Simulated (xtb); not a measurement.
Geometry relaxation, with input and output: HfCl4 (part 1 of 3)

- system: HfCl4
- method: GFN2-xTB (xtb 6.7.1 later snapshot)

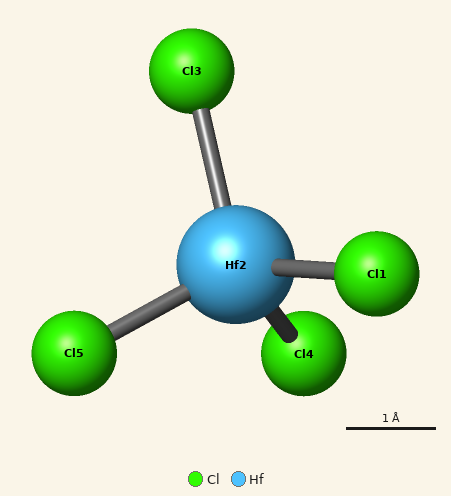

Figure 1. The starting structure (ball-and-stick view, seen at a tilt; atoms are numbered from 1 in the order of the input). Sticks mark near contacts.

Summary:

- outcome: converged
- electrons treated: 32
- total energy: −19.883215 hartree
- dispersion energy: −0.005496 hartree
- basis functions: 50
- HOMO: −12.64 eV
- LUMO: −9.82 eV
- zero-point energy: 0.003258 hartree
- dipole moment: 0.25 D
- wavenumbers, lowest and highest: 43 and 318 cm⁻¹
- hardware: 1 thread of Arm Neoverse V1, 24 GiB of memory available, shared host
- peak memory: 0.072 GiB

Notes:

Settings noted for this run: method = gfn2-xtb; task = optfreq; opt_level = crude; x = {}; partner = base. These settings are looser than, or depart from, a standard set-up, so the numbers are not reference values for this system. Notes on the run: -1- hessian_numhess: Hessian on incompletely optimized geometry!.

Input file (mol.xyz):
```
5
start
Cl    -0.057300    -0.188860     2.282230
Hf     0.039780     0.043020     0.030330
Cl     1.517810    -1.479510    -0.892810
Cl    -2.036680    -0.369750    -0.869620
Cl     0.645850     2.050200    -0.565810
```

Run as:
```bash
xtb mol.xyz --gfn 2 -c 0 --ohess crude --parallel 1 > xtb.out 2> xtb.err
```

Output:
```
* xtb version 6.7.1
   ID    Z sym.   atoms
    1   17 Cl     1, 3-5
    2   72 Hf     2

           -------------------------------------------------
          |                Calculation Setup                |
           -------------------------------------------------

          program call               : xtb mol.xyz --gfn 2 -c 0 --ohess crude --parallel 1
          coordinate file            : mol.xyz
          omp threads                :                     1

           -------------------------------------------------
          |                 G F N 2 - x T B                 |
           -------------------------------------------------

      * Hamiltonian:
        H0-scaling (s, p, d)           1.850000    2.230000    2.230000
        zeta-weighting                 0.500000
      * Dispersion:
        s8                             2.700000
        a1                             0.520000
        a2                             5.000000
        s9                             5.000000
      * Repulsion:
        kExp                           1.500000    1.000000
        rExp                           1.000000
      * Coulomb:
        alpha                          2.000000
        third order                    shell-resolved
        anisotropic                    true
        a3                             3.000000
        a5                             4.000000
        cn-shift                       1.200000
        cn-exp                         4.000000
        max-rad                        5.000000

          ...................................................
          :                      SETUP                      :
          :.................................................:
          :  # basis functions                  50          :
          :  # atomic orbitals                  45          :
          :  # shells                           15          :
          :  # electrons                        32          :
          :  max. iterations                   250          :
          :  Hamiltonian                  GFN2-xTB          :
          :  restarted?                      false          :
          :  GBSA solvation                  false          :
          :  PC potential                    false          :
          :  electronic temp.          300.0000000     K    :
          :  accuracy                    1.0000000          :
          :  -> integral cutoff          0.2500000E+02      :
          :  -> integral neglect         0.1000000E-07      :
          :  -> SCF convergence          0.1000000E-05 Eh   :
          :  -> wf. convergence          0.1000000E-03 e    :
          :  Broyden damping             0.4000000          :
          :  net charge                          0          :
          :  unpaired electrons                  0          :
          ...................................................

 iter      E             dE          RMSdq      gap      omega  full diag
   1    -11.1133527 -0.111134E+02  0.369E+01    0.18       0.0  T
   2    -16.7804668 -0.566711E+01  0.256E+01   11.52       1.0  T
   3    -18.5384073 -0.175794E+01  0.178E+01    7.24       1.0  T
   4    -19.4270938 -0.888686E+00  0.126E+01    4.06       1.0  T
   5    -18.7408437  0.686250E+00  0.139E+01    7.44       1.0  T
   6    -19.8856383 -0.114479E+01  0.202E+00    2.10       1.0  T
   7    -18.9993493  0.886289E+00  0.128E+01    0.98       1.0  T
   8    -19.1435340 -0.144185E+00  0.116E+01    1.04       1.0  T
   9    -18.7322388  0.411295E+00  0.146E+01    0.85       1.0  T
  10    -19.4992303 -0.766992E+00  0.885E+00    1.38       1.0  T
  11    -19.5000001 -0.769721E-03  0.879E+00    1.37       1.0  T
  12    -19.7084692 -0.208469E+00  0.469E+00    1.43       1.0  T
  13    -19.5605545  0.147915E+00  0.686E+00    1.28       1.0  T
  14    -19.8932592 -0.332705E+00  0.198E+00    2.39       1.0  T
  15    -19.9049010 -0.116418E-01  0.316E-01    2.59       1.0  T
  16    -19.8864344  0.184667E-01  0.216E+00    2.47       1.0  T
  17    -19.8859135  0.520832E-03  0.241E+00    2.53       1.0  T
  18    -19.8995856 -0.136721E-01  0.147E+00    2.65       1.0  T
  19    -19.8998882 -0.302603E-03  0.127E+00    2.61       1.0  T
  20    -19.9013497 -0.146151E-02  0.102E+00    2.60       1.0  T
  21    -19.9025874 -0.123769E-02  0.856E-01    2.63       1.0  T
  22    -19.9037961 -0.120868E-02  0.660E-01    2.66       1.0  T
  23    -19.9044283 -0.632169E-03  0.504E-01    2.67       1.0  T
  24    -19.9049023 -0.474015E-03  0.336E-01    2.69       1.0  T
  25    -19.9051556 -0.253338E-03  0.200E-01    2.70       1.0  T
  26    -19.9052688 -0.113147E-03  0.102E-01    2.71       1.0  T
  27    -19.9053123 -0.434867E-04  0.302E-02    2.72       1.5  T
  28    -19.9053190 -0.671641E-05  0.148E-02    2.73       3.0  T
  29    -19.9053190 -0.487227E-07  0.937E-03    2.73       4.8  T
  30    -19.9053190  0.123856E-07  0.916E-03    2.73       4.9  T
  31    -19.9053184  0.576704E-06  0.167E-02    2.73       2.7  T
  32    -19.9053191 -0.685136E-06  0.659E-03    2.73       6.8  T
  33    -19.9053193 -0.124116E-06  0.148E-03    2.73      30.2  T
  34    -19.9053193 -0.498668E-08  0.108E-03    2.73      41.5  T
  35    -19.9053193 -0.339911E-08  0.238E-04    2.73     187.8  T
  36    -19.9053193 -0.868638E-11  0.111E-04    2.73     404.0  T

   *** convergence criteria satisfied after 36 iterations ***

         #    Occupation            Energy/Eh            Energy/eV
      -------------------------------------------------------------
         1        2.0000           -1.1289808             -30.7211
       ...           ...                  ...                  ...
        10        2.0000           -0.4725130             -12.8577
        11        2.0000           -0.4723034             -12.8520
        12        2.0000           -0.4678365             -12.7305
        13        2.0000           -0.4674873             -12.7210
        14        2.0000           -0.4651845             -12.6583
        15        2.0000           -0.4622832             -12.5794
        16        2.0000           -0.4617808             -12.5657 (HOMO)
        17                         -0.3616342              -9.8406 (LUMO)
        18                         -0.3612397              -9.8298
        19                         -0.3439734              -9.3600
        20                         -0.3424785              -9.3193
        21                         -0.3386247              -9.2144
       ...                                ...                  ...
        45                          0.5583411              15.1932
      -------------------------------------------------------------
                  HL-Gap            0.1001466 Eh            2.7251 eV
             Fermi-level           -0.4117075 Eh          -11.2031 eV

 SCC (total)                   0 d,  0 h,  0 min,  0.018 sec
 SCC setup                      ...        0 min,  0.000 sec (  0.456%)
 Dispersion                     ...        0 min,  0.000 sec (  0.101%)
 classical contributions        ...        0 min,  0.000 sec (  0.027%)
 integral evaluation            ...        0 min,  0.001 sec (  7.783%)
 iterations                     ...        0 min,  0.014 sec ( 78.869%)
 molecular gradient             ...        0 min,  0.002 sec ( 12.315%)
 printout                       ...        0 min,  0.000 sec (  0.388%)

         :::::::::::::::::::::::::::::::::::::::::::::::::::::
         ::                     SUMMARY                     ::
         :::::::::::::::::::::::::::::::::::::::::::::::::::::
         :: total energy             -19.880969591647 Eh    ::
         :: gradient norm              0.033855306771 Eh/a0 ::
         :: HOMO-LUMO gap              2.725128018054 eV    ::
         ::.................................................::
         :: SCC energy               -19.905312815834 Eh    ::
         :: -> isotropic ES            0.025706294916 Eh    ::
         :: -> anisotropic ES          0.001011302709 Eh    ::
         :: -> anisotropic XC         -0.000586299883 Eh    ::
         :: -> dispersion             -0.005453390858 Eh    ::
         :: repulsion energy           0.024343224187 Eh    ::
         :: add. restraining           0.000000000000 Eh    ::
         :: total charge               0.000000000000 e     ::
         :::::::::::::::::::::::::::::::::::::::::::::::::::::

      -----------------------------------------------------------
     |                   =====================                   |
     |                        A N C O P T                        |
     |                   =====================                   |
     |               Approximate Normal Coordinate               |
     |                Rational Function Optimizer                |
      -----------------------------------------------------------

          ...................................................
          :                      SETUP                      :
          :.................................................:
          :   optimization level             crude          :
          :   max. optcycles                   200          :
          :   ANC micro-cycles                  20          :
          :   degrees of freedom                 9          :
          :.................................................:
          :   RF solver                   davidson          :
          :   write xtbopt.log                true          :
          :   linear?                        false          :
          :   energy convergence         0.5000000E-03 Eh   :
          :   grad. convergence          0.1000000E-01 Eh/α :
          :   maximum RF displ.          1.0000000          :
          :   Hlow (freq-cutoff)         0.1000000E-01      :
          :   Hmax (freq-cutoff)         5.0000000          :
          :   S6 in model hess.         20.0000000          :
          ...................................................

generating ANC from exact Hessian ...
Using Lindh-Hessian (1995)
 Shifting diagonal of input Hessian by    9.2466378683205060E-003
 Lowest  eigenvalues of input Hessian
    0.000000    0.000000    0.000000    0.000000    0.000000    0.000000
    0.010000    0.010044    0.010692    0.010757    0.010895    0.069015
    0.124892    0.143143    0.200827
 Highest eigenvalues
    0.010757    0.010895    0.069015    0.124892    0.143143    0.200827

........................................................................
.............................. CYCLE    1 ..............................
........................................................................

 iter      E             dE          RMSdq      gap      omega  full diag
   1    -19.9053193 -0.199053E+02  0.106E-04    2.73       0.0  T
   2    -19.9053193  0.139266E-10  0.670E-05    2.73     667.4  T
   3    -19.9053193 -0.520437E-10  0.504E-05    2.73     887.0  T
     SCC iter.                  ...        0 min,  0.001 sec
     gradient                   ...        0 min,  0.002 sec
 * total energy  :   -19.8809696 Eh     change       -0.3886669E-11 Eh
   gradient norm :     0.0338554 Eh/α   predicted     0.0000000E+00 (-100.00%)
   displ. norm   :     0.2151193 α      lambda       -0.6592723E-02
   maximum displ.:     0.1447188 α      in ANC's #9, #6, #8, ...

........................................................................
.............................. CYCLE    2 ..............................
........................................................................

 iter      E             dE          RMSdq      gap      omega  full diag
   1    -19.9091871 -0.199092E+02  0.650E-01    2.87       0.0  T
   2    -19.9094277 -0.240677E-03  0.414E-01    2.82       1.0  T
   3    -19.9094868 -0.590527E-04  0.388E-01    2.83       1.0  T
   4    -19.9091570  0.329790E-03  0.373E-01    2.75       1.0  T
   5    -19.9095393 -0.382325E-03  0.607E-02    2.79       1.0  T
   6    -19.9095419 -0.253616E-05  0.305E-02    2.79       1.5  T
   7    -19.9095435 -0.160614E-05  0.935E-03    2.80       4.8  T
   8    -19.9095436 -0.147187E-06  0.564E-03    2.80       7.9  T
   9    -19.9095437 -0.484546E-07  0.322E-03    2.80      13.9  T
  10    -19.9095437 -0.270666E-07  0.244E-03    2.80      18.3  T
  11    -19.9095437 -0.352965E-08  0.101E-03    2.80      44.4  T
  12    -19.9095437 -0.185882E-08  0.129E-04    2.80     345.8  T
  13    -19.9095437 -0.217426E-10  0.514E-05    2.80     869.8  T
     SCC iter.                  ...        0 min,  0.005 sec
     gradient                   ...        0 min,  0.002 sec
 * total energy  :   -19.8827507 Eh     change       -0.1781115E-02 Eh
   gradient norm :     0.0153323 Eh/α   predicted    -0.3448908E-02 (  93.64%)
   displ. norm   :     0.0770980 α      lambda       -0.9847002E-03
   maximum displ.:     0.0415254 α      in ANC's #8, #9, #6, ...

........................................................................
.............................. CYCLE    3 ..............................
........................................................................

 iter      E             dE          RMSdq      gap      omega  full diag
   1    -19.9086174 -0.199086E+02  0.243E-01    2.81       0.0  T
   2    -19.9086462 -0.287571E-04  0.149E-01    2.82       1.0  T
   3    -19.9086518 -0.559480E-05  0.137E-01    2.82       1.0  T
   4    -19.9086210  0.307220E-04  0.781E-02    2.84       1.0  T
   5    -19.9086560 -0.349299E-04  0.183E-02    2.83       2.4  T
   6    -19.9086564 -0.444243E-06  0.595E-03    2.83       7.5  T
   7    -19.9086564 -0.434431E-07  0.320E-03    2.83      14.0  T
   8    -19.9086565 -0.167373E-07  0.173E-03    2.83      25.8  T
   9    -19.9086565 -0.764036E-08  0.817E-04    2.83      54.8  T
  10    -19.9086565 -0.109987E-08  0.390E-04    2.83     114.7  T
     SCC iter.                  ...        0 min,  0.004 sec
     gradient                   ...        0 min,  0.002 sec
 * total energy  :   -19.8832150 Eh     change       -0.4642633E-03 Eh
   gradient norm :     0.0038543 Eh/α   predicted    -0.4952778E-03 (   6.68%)
   displ. norm   :     0.0564249 α      lambda       -0.1177549E-03
   maximum displ.:     0.0407854 α      in ANC's #3, #5, #9, ...

   *** GEOMETRY OPTIMIZATION CONVERGED AFTER 3 ITERATIONS ***

------------------------------------------------------------------------
 total energy gain   :        -0.0022454 Eh       -1.4090 kcal/mol
 total RMSD          :         0.0695004 a0        0.0368 Å
 total power (kW/mol):        -1.9650801 (step) -276.1326 (real)
------------------------------------------------------------------------

 ANCopt (total)                0 d,  0 h,  0 min,  0.021 sec
 optimizer setup                ...        0 min,  0.000 sec (  0.204%)
 model hessian                  ...        0 min,  0.000 sec (  0.299%)
 ANC generation                 ...        0 min,  0.000 sec (  0.214%)
 coordinate transformation      ...        0 min,  0.000 sec (  0.064%)
 single point calculation       ...        0 min,  0.021 sec ( 97.275%)
 optimization log               ...        0 min,  0.000 sec (  0.760%)
 hessian update                 ...        0 min,  0.000 sec (  0.041%)
 rational function              ...        0 min,  0.000 sec (  0.694%)

================
 final structure:
================
5
 xtb: 6.7.1
Cl          -0.04923148559206       -0.18374842749696        2.25130114735640
Hf           0.01989554846555       -0.00941906238133        0.01753540745772
Cl           1.50218679627009       -1.45803252585781       -0.86888138247789
Cl          -2.01969955414003       -0.36564353906736       -0.85497287748006
Cl           0.65630869499645        2.07194355480346       -0.56066229485617

 Bond Distances (Angstroems)
 ---------------------------
Cl1-Hf2=2.2416       Hf2-Cl1=2.2416       Hf2-Cl3=2.2542       Hf2-Cl4=2.2468       Hf2-Cl5=2.2520       Cl3-Hf2=2.2542
Cl4-Hf2=2.2468       Cl5-Hf2=2.2520
 Hf Cl Rav=2.2487 sigma=0.0049  Rmin=2.2416  Rmax=2.2542     4

 selected bond angles (degree)
 --------------------
Cl3-Hf2-Cl1=111.23             Cl4-Hf2-Cl1=110.28             Cl4-Hf2-Cl3=110.02             Cl5-Hf2-Cl1=109.66
Cl5-Hf2-Cl3=107.89             Cl5-Hf2-Cl4=107.66

 selected dihedral angles (degree)
 ---------------------------------

           -------------------------------------------------
          |                Final Singlepoint                |
           -------------------------------------------------
```

The xtb run behind this (5 atoms in its input) took 0.25 s of wall time on one thread of Arm Neoverse V1. The machine was shared, so the time is rough.
